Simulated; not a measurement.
# Pb on Cu(110), ontop start, 2x2 cell: work function, bands and core levels, part 2 of 4

Wanted: core-level shifts and unfolded surface bands for Pb on Cu(110), ontop start, 2x2 cell. Spin–orbit coupling is left out of the bands throughout.

DFT, PBE, plane-wave PAW, scalar-relativistic; PAW set soft_1.

So far, work function, upper face (eV): step 2 (the clean face) 4.39.

### Step 3. Relaxing the atoms

System of this step: Cu20Pb. The cell holds 21 atoms: 1 Pb and 20 Cu. Its edges and angles: a = 7.260 Å, b = 5.134 Å, c = 22.784 Å, α = 90.0°, β = 90.0°, γ = 90.0°. It derives from Cu. How the cell was made: adsorbate; added: Pb; site: ontop; coverage 0.25 monolayer; cell: 2x2; on one face. Regions: ad, 1 atom (1 Pb); L1, 4 atoms (4 Cu); L2, 4 atoms (4 Cu); L3, 4 atoms (4 Cu); rest, 8 atoms (8 Cu). Vacuum lies along c.

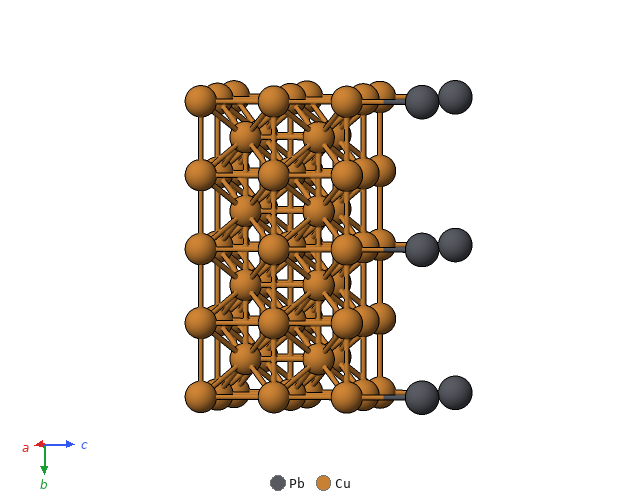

The cell of this step (lead dark grey, copper orange). 1×2×1 cells are drawn. Some periodic images of atoms are drawn too.

Levels and vacuum steps follow bond lengths, so the atoms are relaxed first. 12 atoms are held to stand for the bulk. A dipole correction cancels the field between unlike faces.

input.yaml reads:

```yaml
crystal:
  lattice:
    - [7.26, 0.0, 0.0]
    - [0.0, 5.1335952314, 0.0]
    - [0.0, 0.0, 22.7835952314]
  atoms:
    - { symbol: Pb, position: [0.001654729, 0.0, 0.670815781] }
    - { symbol: Cu, position: [0.0, 0.0, 0.554504024] }
    - { symbol: Cu, position: [0.5, 0.0, 0.554504024] }
    - { symbol: Cu, position: [0.0, 0.5, 0.554504024] }
    - { symbol: Cu, position: [0.5, 0.5, 0.554504024] }
    - { symbol: Cu, position: [0.25, 0.25, 0.498174073] }
    - { symbol: Cu, position: [0.75, 0.25, 0.498174073] }
    - { symbol: Cu, position: [0.25, 0.75, 0.498174073] }
    - { symbol: Cu, position: [0.75, 0.75, 0.498174073] }
    - { symbol: Cu, position: [0.0, 0.0, 0.441844121] }
    - { symbol: Cu, position: [0.5, 0.0, 0.441844121] }
    - { symbol: Cu, position: [0.0, 0.5, 0.441844121] }
    - { symbol: Cu, position: [0.5, 0.5, 0.441844121] }
    - { symbol: Cu, position: [0.25, 0.25, 0.38551417] }
    - { symbol: Cu, position: [0.75, 0.25, 0.38551417] }
    - { symbol: Cu, position: [0.25, 0.75, 0.38551417] }
    - { symbol: Cu, position: [0.75, 0.75, 0.38551417] }
    - { symbol: Cu, position: [0.0, 0.0, 0.329184219] }
    - { symbol: Cu, position: [0.5, 0.0, 0.329184219] }
    - { symbol: Cu, position: [0.0, 0.5, 0.329184219] }
    - { symbol: Cu, position: [0.5, 0.5, 0.329184219] }
kpoints:
  mp_grid: { grid: [4, 6, 1] }
scf:
  occupations: { method: fermi_dirac, width: 0.05 }
  n_extra_bands: 16
hamiltonian:
  xc: pbe
  pseudopotentials: { kind: paw, paw: { folder: soft_1 } }
output:
  forces: true
  write_potential: true
  volumetric_format: []
efield:
  axis: 3
  dipole_correction: true
relax:
  f_tol: 0.03
  max_steps: 45
  constraints: [{ sites: [9, 10, 11, 12, 13, 14, 15, 16, 17, 18, 19, 20] }]
```

Started as:

```sh
$ dft run input.yaml --threads 8 --pin off --max-ram 40960MiB --backend cuda --events-out ev --progress --plain --runs-dir out
```

Numbers of over 12 decimals in the logs are rounded to 6 here.

The log of the run:

```text
[...]
concurrent solve slots: 6 of 8 are kept, ahead of what memory takes: no pass of the eigensolver takes more rounds on 6
[...]
Crystal: 21 atoms, lattice volume = 849.142 Å³
Basis set: ecut = 420 eV, 16621 PW (Γ), exchange–correlation on 100×72×320 points (8 copies of the dense FFT grid, shifted against one another)
Bands: 213, of which v1, the nominal top of the filled ones, is band 197 counted from 1 (196 counted from 0)
Symmetry: 2 space group operations
[...]
k-points: 12 of 24 (time reversal used)
[...]
SCF iter   1: F=—  HF=-144419.795469 eV  |F-HF|=—  |Δ(HF+E_count)|=         —  Δρ=1.27e-1  dr2=8.54e1  ethr=3.10e-3  p=-0.000 e·Å  D=-1.88e-6 V/Å  ΔV_dip=0.00 eV  dr2_dipole=3.55e-1  V_vac-E_F(+/−)=4.28/4.28 eV  ⟨swp⟩=7.1  Hψ=10909  notcnv=0  defer=3
[...]
SCF iter   2: F=—  HF=-144502.487171 eV  |F-HF|=—  |Δ(HF+E_count)|=    8.27e1  Δρ=2.44e-1  dr2=3.73e2  ethr=3.10e-3  p=0.195 e·Å  D=4.15e-2 V/Å  ΔV_dip=-0.94 eV  dr2_dipole=2.70e1  V_vac-E_F(+/−)=2.04/2.98 eV  ⟨swp⟩=4.0  Hψ=8594  notcnv=0  defer=34  recentre
[...]
SCF iter  12: F=-144404.201442 eV  HF=-144404.201437 eV  |F-HF|=5.45e-6  |Δ(HF+E_count)|=   5.50e-6  Δρ=3.89e-5  dr2=1.18e-5  ethr=5.71e-9  p=0.136 e·Å  D=2.90e-2 V/Å  ΔV_dip=-0.66 eV  dr2_dipole=5.72e-8  V_vac-E_F(+/−)=3.60/4.26 eV  ⟨swp⟩=12.0  Hψ=35771  notcnv=0
SCF 1 converged in 12 iterations: F = -144404.201442 eV  dr2 = 1.18e-5
[...]
relax step   1: F+E_penalty+E_count = -144404.20144225 eV  Δ(F+E_penalty+E_count) = +0.000e0 eV  max|allowed force component| = 1.165e0 eV/Å  Δτ_max = 0.0000 Å  (12 SCF iters, dr2 threshold 2.25e-5 eV, accepted)
[...]
SCF 2 converged in 7 iterations: F = -144404.413573 eV  dr2 = 2.79e-5
[...]
relax step   3: F+E_penalty+E_count = -144404.54251826 eV  Δ(F+E_penalty+E_count) = -1.289e-1 eV  max|allowed force component| = 2.981e-1 eV/Å  Δτ_max = 0.1957 Å  (8 SCF iters, dr2 threshold 2.12e-5 eV, accepted)
[...]
SCF 5 converged in 6 iterations: F = -144404.554300 eV  dr2 = 1.07e-6
[...]
relax step   6: F+E_penalty+E_count = -144404.57004402 eV  Δ(F+E_penalty+E_count) = -1.574e-2 eV  max|allowed force component| = 1.417e-1 eV/Å  Δτ_max = 0.2000 Å  (10 SCF iters, accepted)
[...]
relax step   9: F+E_penalty+E_count = -144404.79562625 eV  Δ(F+E_penalty+E_count) = -1.080e-1 eV  max|allowed force component| = 5.211e-1 eV/Å  Δτ_max = 0.1956 Å  (5 SCF iters, dr2 threshold 1.00e-4 eV, accepted)
[...]
relax step  12: F+E_penalty+E_count = -144405.28311090 eV  Δ(F+E_penalty+E_count) = -1.771e-1 eV  max|allowed force component| = 6.366e-1 eV/Å  Δτ_max = 0.1942 Å  (6 SCF iters, dr2 threshold 1.00e-4 eV, accepted)
[...]
SCF 14 converged in 7 iterations: F = -144405.546450 eV  dr2 = 2.73e-5
[...]
relax step  15: F+E_penalty+E_count = -144405.56370763 eV  Δ(F+E_penalty+E_count) = -1.726e-2 eV  max|allowed force component| = 1.489e-1 eV/Å  Δτ_max = 0.2000 Å  (9 SCF iters, dr2 threshold 1.12e-5 eV, accepted)
[...]
SCF 17 converged in 5 iterations: F = -144405.577839 eV  dr2 = 1.10e-9
[...]
--- Relaxed structure (17 steps of the walk, 17 accepted, 0 SCFs on fresh bases) ---
  F+E_penalty+E_count = -144405.57783943 eV   max|allowed force component| = 6.142e-3 eV/Å
  atoms:
    - { symbol: Pb, position: [0.250301, 0.0, 0.622673] }
    - { symbol: Cu, position: [-0.029725, 0.0, 0.551256] }
    - { symbol: Cu, position: [0.529966, 0.0, 0.551247] }
    - { symbol: Cu, position: [0.000442801, 0.500000, 0.553705] }
    - { symbol: Cu, position: [0.499664, 0.500000, 0.553684] }
    - { symbol: Cu, position: [0.250010, 0.248426, 0.501424] }
    - { symbol: Cu, position: [0.750067, 0.258902, 0.496927] }
    - { symbol: Cu, position: [0.250010, 0.751574, 0.501424] }
    - { symbol: Cu, position: [0.750067, 0.741098, 0.496927] }
    - { symbol: Cu, position: [0.0, 0.0, 0.441844] }
    - { symbol: Cu, position: [0.5, 0.0, 0.441844] }
    - { symbol: Cu, position: [0.0, 0.500000, 0.441844] }
    - { symbol: Cu, position: [0.5, 0.500000, 0.441844] }
    - { symbol: Cu, position: [0.25, 0.250000, 0.385514] }
    - { symbol: Cu, position: [0.750000, 0.250000, 0.385514] }
    - { symbol: Cu, position: [0.25, 0.750000, 0.385514] }
    - { symbol: Cu, position: [0.750000, 0.750000, 0.385514] }
    - { symbol: Cu, position: [0.0, 0.0, 0.329184] }
    - { symbol: Cu, position: [0.5, 0.0, 0.329184] }
    - { symbol: Cu, position: [0.0, 0.500000, 0.329184] }
    - { symbol: Cu, position: [0.5, 0.500000, 0.329184] }
```

It took 22 s on 1 × NVIDIA GB200 with 8 threads of Arm Neoverse V2, shared host; peak memory 1.6 GiB; 71 s of CPU time.

Relaxation path:

```csv
step,energy less that of the first step (eV),largest force component (eV/Å)
1,0.0000,1.1652
2,-0.2121,0.5828
3,-0.3411,0.2981
4,-0.3516,0.1014
5,-0.3529,0.0309
6,-0.3686,0.1417
7,-0.4121,0.2580
8,-0.4862,0.3858
9,-0.5942,0.5211
10,-0.7363,0.6407
11,-0.9046,0.7026
12,-1.0817,0.6366
13,-1.2329,0.4160
14,-1.3450,0.2097
15,-1.3623,0.1489
16,-1.3764,0.0062
17,-1.3764,0.0061
```

Forces are held to the 2 operations that the run works with; a distortion that breaks them can't arise in this run.

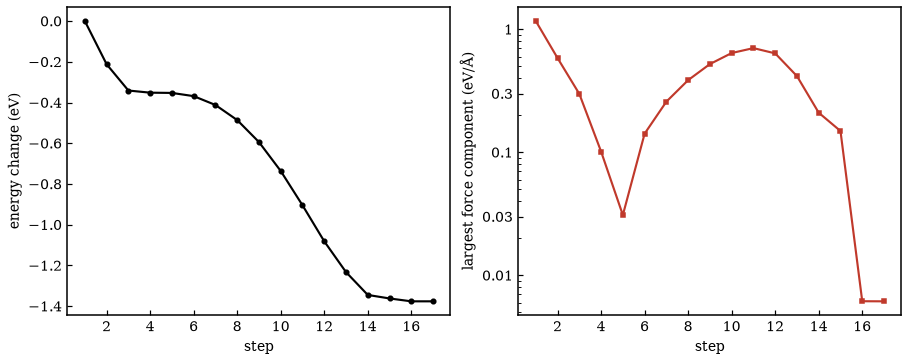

Energy and largest force along the relaxation.

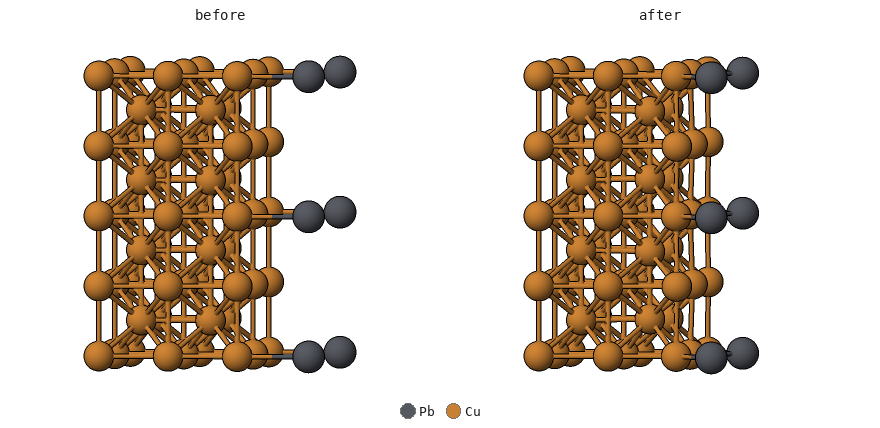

The structure before and after the relaxation, drawn at the same scale.

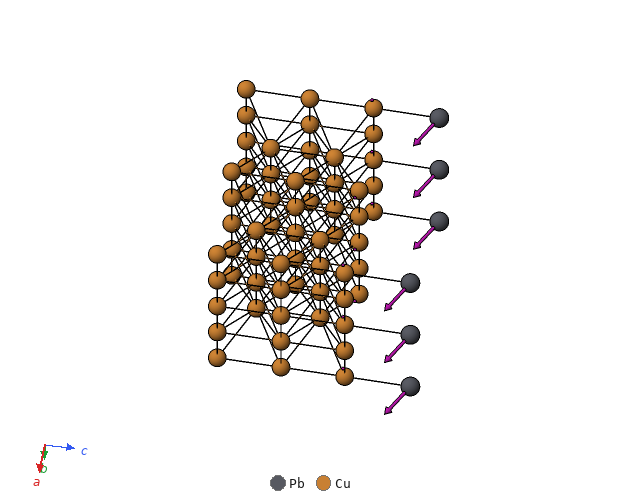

Displacements in the relaxation, scaled; the longest in the cell stands for 2.11 Å. 1×2×1 cells are drawn. Some periodic images of atoms are drawn too.

The atoms that moved most (Å):

```csv
atom,dx,dy,dz,length
Pb1,1.805,0.000,-1.097,2.112
Cu3,0.218,0.000,-0.074,0.230
Cu2,-0.216,0.000,-0.074,0.228
Cu6,0.000,-0.008,0.074,0.074
Cu8,0.000,0.008,0.074,0.074
Cu7,0.000,0.046,-0.028,0.054
Cu9,0.000,-0.046,-0.028,0.054
Cu5,-0.002,0.000,-0.019,0.019
```

This step gave:

| Property | Result |
| --- | --- |
| free energy | -144405.5778 eV |
| energy at zero smearing | -144405.5433 eV |
| smearing term TS | 0.06904 eV |
| Fermi energy | 2.087 eV |
| symmetry operations | 2 |
| work function, upper face | 4.058 eV |
| work function, lower face | 4.303 eV |

The relaxation ends 66 meV an atom lower, with a largest force component of 0.0061 eV/Å on the free atoms. Between step 2 and this run (21 atoms) the value for the work function, upper face moves from 4.39 eV to 4.06 eV (-7 %).

(Continued in part 3 of 4.)

[Logs are printed without paths, hosts, clocks, repeated set-up lines and the standing remarks that a program may print on its own settings, such as how far it seeks lower states.]

[Hosts, paths, dates, database ids (printed as entryN), source tags and the programs' standing remarks are cut or masked in the printed files.]

[Maps of the electrostatic potential energy from the program leave out the sawtooth potential of an applied field or a dipole correction, so their vacuum need not be flat; work functions include it.]
